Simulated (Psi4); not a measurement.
**C4H10O (2-methyl-1-propanol): HF/cc-pVDZ**

What is the energy change on altering one bond length of C4H10O (2-methyl-1-propanol) at HF/cc-pVDZ? 

The results are computed with Psi4 1.11.

2 further runs of the same task are left out: 2 set aside as unsound or not needed.

## 1. Starting point

C4H10O has 15 atoms, charge 0, and is taken as a singlet. As SMILES, `CC(C)CO`. Geometry: relaxed at PBE0-D4/def2-TZVP. This is one conformer, not always the lowest.

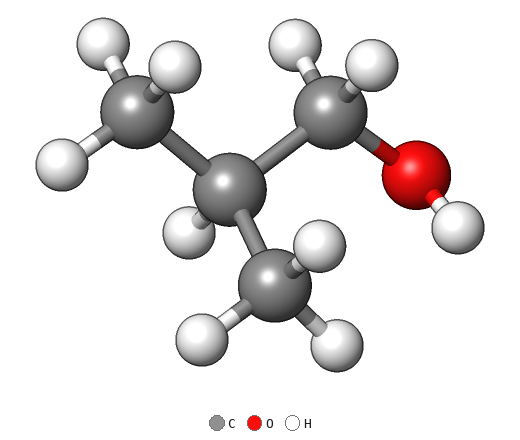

The structure, seen from a chosen angle (carbon grey, oxygen red, hydrogen white).

## 2. The energy at HF/cc-pVDZ

Contents of c4h10o.in:

```
memory 1.6 GB

molecule geom {
  0 1
  C     -1.69017105    -0.17593350     2.08096641
  C      0.65138860     0.23319220     0.46468365
  C      2.13312285    -2.20908984     0.14891042
  C     -0.02324363     1.29880877    -2.12102860
  O     -1.22378664     3.67797396    -2.03769168
  H     -2.70627678     1.58907070     2.42999882
  H     -1.19279513    -0.95809115     3.92590602
  H     -2.99030262    -1.50497789     1.17011842
  H      1.85930153     1.63196748     1.40331062
  H      3.83897862    -1.91901688    -0.97944505
  H      0.98908265    -3.65019498    -0.79689751
  H      2.70797754    -2.97367303     1.97816531
  H      1.70037557     1.58056693    -3.22443969
  H     -1.18901568    -0.08673843    -3.14847270
  H     -2.86463583     3.46594669    -1.29408445
  units au
  symmetry c1
  no_reorient
  no_com
}

set {
  basis         cc-pVDZ
  reference     rhf
  puream        true
  e_convergence 1e-09
  d_convergence 1e-08
  scf_type      pk
}

energy_value, wavefunction = energy('hf', return_wfn=True)
oeprop(wavefunction, 'MAYER_INDICES', 'LOWDIN_CHARGES', 'DIPOLE')
```

Launch:

```console
$ psi4 c4h10o.in c4h10o.out -n 1
```

c4h10o.out (excerpt; [...] marks lines left out):

```text
[...]
  Running in c1 symmetry.
[...]
  Nuclear repulsion =  193.835868600652248
[...]
  Multiplicity = 1
[...]
  Nalpha       = 21
  Nbeta        = 21
[...]
    Number of basis functions: 120
[...]
   @RHF iter   1:  -232.00382412691263   -5.02803e-01   4.29489e-03 ADIIS/DIIS
[...]
   @RHF iter  11:  -232.16723946033795   -1.33866e-11   7.22588e-09 DIIS
[...]
    Orbital Energies [Eh]
    ---------------------
    Doubly Occupied:
       1A    -20.549100     2A    -11.270930     3A    -11.226895
       4A    -11.224606     5A    -11.222384     6A     -1.356025
       7A     -1.084804     8A     -0.938325     9A     -0.913458
      10A     -0.778463    11A     -0.695937    12A     -0.621475
      13A     -0.613990    14A     -0.601690    15A     -0.544488
      16A     -0.536346    17A     -0.531807    18A     -0.489151
      19A     -0.478300    20A     -0.461515    21A     -0.423835
[...]
  @RHF Final Energy:  -232.16723946033795
   => Energetics <=
    Nuclear Repulsion Energy =            193.8358686006522476
    One-Electron Energy =                -698.8791651225378700
    Two-Electron Energy =                 272.8760570615476695
    Total Energy =                       -232.1672394603379530
[...]
 Multipole Moments:
 ------------------------------------------------------------------------------------
     Multipole            Electronic (a.u.)      Nuclear  (a.u.)        Total (a.u.)
 ------------------------------------------------------------------------------------
 L = 1.  Multiply by 2.5417464519 to convert [e a0] to [Debye]
 Dipole X            :          2.9998418           -3.2110226           -0.2111808
 Dipole Y            :        -22.0465661           21.4805169           -0.5660492
 Dipole Z            :         11.6897545          -11.3961824            0.2935721
 Magnitude           :                                                    0.6717095
[...]
```

It took 6.3 s on 1 thread of Intel Xeon 6975P-C (Granite Rapids), shared host; peak memory 0.6 GiB.

## 3. The distorted shape: energy and gradient at HF/cc-pVDZ

Contents of c4h10o.py:

```python
import psi4

psi4.set_memory(1600000000)
psi4.set_num_threads(1)
psi4.set_output_file('output.dat', False)

geom = psi4.geometry("""
0 1
C     -3.13969492    -1.85449785     0.95459137
C     -0.79813528    -1.44537214    -0.66169138
C      0.68359898    -3.88765419    -0.97746462
C     -1.47276750    -0.37975558    -3.24740364
O     -2.67331051     1.99940961    -3.16406672
H     -4.15580066    -0.08949365     1.30362379
H     -2.64231900    -2.63665549     2.79953099
H     -4.43982649    -3.18354223     0.04374338
H      1.85930153     1.63196748     1.40331062
H      2.38945475    -3.59758123    -2.10582009
H     -0.46044122    -5.32875933    -1.92327254
H      1.25845366    -4.65223738     0.85179027
H      0.25085169    -0.09799742    -4.35081472
H     -2.63853955    -1.76530278    -4.27484773
H     -4.31415970     1.78738234    -2.42045949
units au
symmetry c1
no_reorient
no_com
""")

psi4.set_options({
    'basis': 'cc-pVDZ',
    'puream': True,
    'e_convergence': 1e-09,
    'd_convergence': 1e-08,
    'scf_type': 'pk',
})

E, wfn = psi4.gradient('hf', return_wfn=True)
psi4.oeprop(wfn, 'DIPOLE', 'MULLIKEN_CHARGES', 'LOWDIN_CHARGES', title='HF')
print('gradient / Eh bohr^-1')
print(E.np.round(6))
print(f'energy = {wfn.energy():.10f} Eh')
```

Launch:

```console
$ python c4h10o.py
```

output.dat (excerpt; [...] marks lines left out):

```text
[...]
  Running in c1 symmetry.
[...]
  Nuclear repulsion =  189.948552757312768
[...]
  Multiplicity = 1
[...]
  Nalpha       = 21
  Nbeta        = 21
[...]
    Number of basis functions: 120
[...]
   @RHF iter   1:  -231.75163289339841   -7.05376e-01   4.55142e-03 DIIS/ADIIS
[...]
   @RHF iter  12:  -231.97395642712982   -1.21076e-11   8.24036e-09 DIIS
[...]
  @RHF Final Energy:  -231.97395642712982
   => Energetics <=
    Nuclear Repulsion Energy =            189.9485527573127683
    One-Electron Energy =                -690.1021213020109144
    Two-Electron Energy =                 268.1796121175682970
    Total Energy =                       -231.9739564271298491
[...]
  -Total Gradient:
     Atom            X                  Y                   Z
    ------   -----------------  -----------------  -----------------
       1       -0.011485136315    -0.019340912414    -0.021303011749
       2        0.009038848351     0.012654957705     0.007982561969
       3       -0.021456404328    -0.012279966012    -0.013320655922
       4       -0.015698293810    -0.037184675786    -0.004675277225
       5        0.013773644339     0.017499608016    -0.004140401242
       6       -0.001187047875     0.002257173111     0.000789739333
       7        0.000564071771    -0.000418662427     0.001877658366
       8       -0.003923135798     0.000625045934     0.005418586768
       9        0.034972427779     0.041294302895     0.027019609661
      10        0.001865934969     0.000306198342    -0.001063468589
      11        0.005179037573    -0.003592490023     0.000439855758
      12        0.000598333385    -0.000517091381     0.001858152345
[...]
 Multipole Moments:
 ------------------------------------------------------------------------------------
     Multipole            Electronic (a.u.)      Nuclear  (a.u.)        Total (a.u.)
 ------------------------------------------------------------------------------------
 L = 1.  Multiply by 2.5417464519 to convert [e a0] to [Debye]
 Dipole X            :         61.6174944          -62.6415014           -1.0240070
 Dipole Y            :         45.8416106          -47.3406214           -1.4990108
 Dipole Z            :         57.2473422          -57.5775589           -0.3302167
 Magnitude           :                                                    1.8451739
[...]
```

On the terminal:

```text
gradient / Eh bohr^-1
[[-0.011485 -0.019341 -0.021303]
 [ 0.009039  0.012655  0.007983]
 [-0.021456 -0.01228  -0.013321]
 [-0.015698 -0.037185 -0.004675]
 [ 0.013774  0.0175   -0.00414 ]
 [-0.001187  0.002257  0.00079 ]
 [ 0.000564 -0.000419  0.001878]
 [-0.003923  0.000625  0.005419]
 [ 0.034972  0.041294  0.02702 ]
 [ 0.001866  0.000306 -0.001063]
 [ 0.005179 -0.003592  0.00044 ]
 [ 0.000598 -0.000517  0.001858]
 [ 0.003428  0.001005 -0.001656]
 [-0.001045  0.002219 -0.006689]
 [-0.014625 -0.004527  0.007462]]
energy = -231.9739564271 Eh
```

Wall time 19 s (1 thread of Intel Xeon 6975P-C (Granite Rapids), shared host); peak memory 0.6 GiB.

## 4. Summary of results

At HF/cc-pVDZ:

| quantity | value |
| --- | --- |
| first shape: total energy | -232.16724 Eh |
| first shape: dipole moment | 1.71 D |
| first shape: HOMO energy | -11.53 eV |
| first shape: LUMO energy | 4.77 eV |
| first shape: HOMO–LUMO gap | 16.30 eV |
| distorted shape: total energy | -231.97396 Eh |
| distorted shape: dipole moment | 4.69 D |
| distorted shape: HOMO energy | -8.12 eV |
| distorted shape: LUMO energy | 0.98 eV |
| distorted shape: HOMO–LUMO gap | 9.10 eV |
| distorted shape: largest force on an atom | 3.110 eV/Å |
| energy change with the C2–H9 bond stretched from 1.097 to 2.413 Å | 5.259 eV |

In words: One bond (distorted shape) is far stretched, which a spin-restricted single reference describes badly; a broken-symmetry solution may lie lower. With the C2–H9 bond stretched from 1.097 to 2.413 Å the energy rises by 5.26 eV (121 kcal/mol). The first shape isn't relaxed at this level, so the change isn't measured from a minimum. A restricted reference can't describe the breaking bond well at this length. Mulliken charges (distorted shape) run from -0.37 on O5 to +0.28 on C4.
